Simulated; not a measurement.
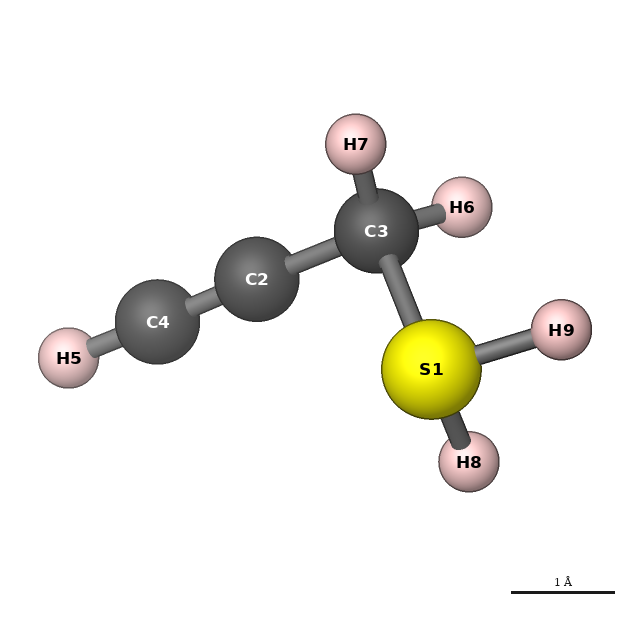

Atoms carry their numbers in the input. State: charge +1, singlet. The geometry was computed by an optimisation with PBE0-D4/def2-TZVP. No frequency run is at hand to confirm it as a minimum.

What are the angles C3–S1–H8, C3–S1–H9, C3–C2–C4, S1–C3–C2, S1–C3–H6, S1–C3–H7, C2–C3–H6, C2–C3–H7, C2–C4–H5?

| angle | degrees |
| --- | --- |
| C3–S1–H8 | 98.0 |
| C3–S1–H9 | 100.6 |
| C3–C2–C4 | 178.9 |
| S1–C3–C2 | 106.9 |
| S1–C3–H6 | 108.0 |
| S1–C3–H7 | 104.2 |
| C2–C3–H6 | 113.8 |
| C2–C3–H7 | 113.2 |
| C2–C4–H5 | 178.9 |

The PBE0-D4/def2-TZVP run behind this (9 atoms in its input) took 18 s of wall time on 2 threads of Intel Xeon 6975P-C. The host was shared, and the program was a development build.
